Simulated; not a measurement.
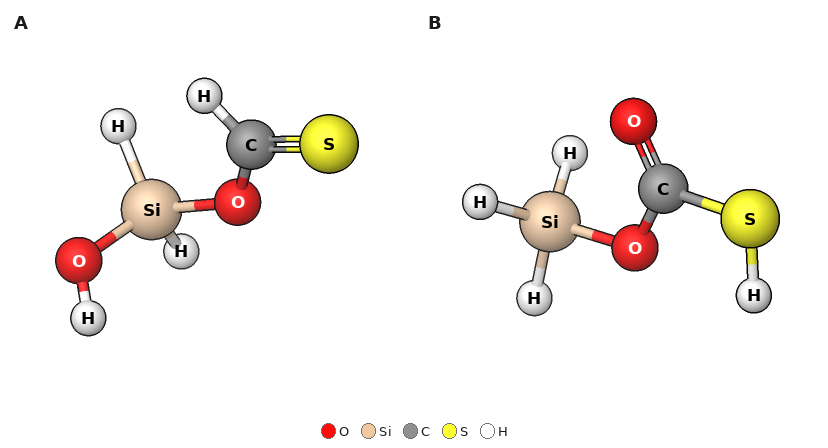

2 stationary structures of one formula. Geometries: PBE-D4/def2-SVP. Electronic energies: PBE-D4/def2-SVP, without zero-point energy. No frequency run is at hand to confirm each as a minimum. Each is one conformer, not always the lowest.

How are they related?

They are constitutional isomers of CH4O2SSi: A `O[SiH2]OC=S`, B `O=C(S)O[SiH3]`.

Which is lowest in energy, and by how much?

A is lowest; B lies 22.9 kJ/mol above it.

Timing: of two timed runs behind this (inputs of 9 atoms), the shorter took 8.5 s of wall time and the longer 12 s, on 4 threads of Arm Neoverse V2 (where recorded). Some hosts were shared, and the program was a development build.
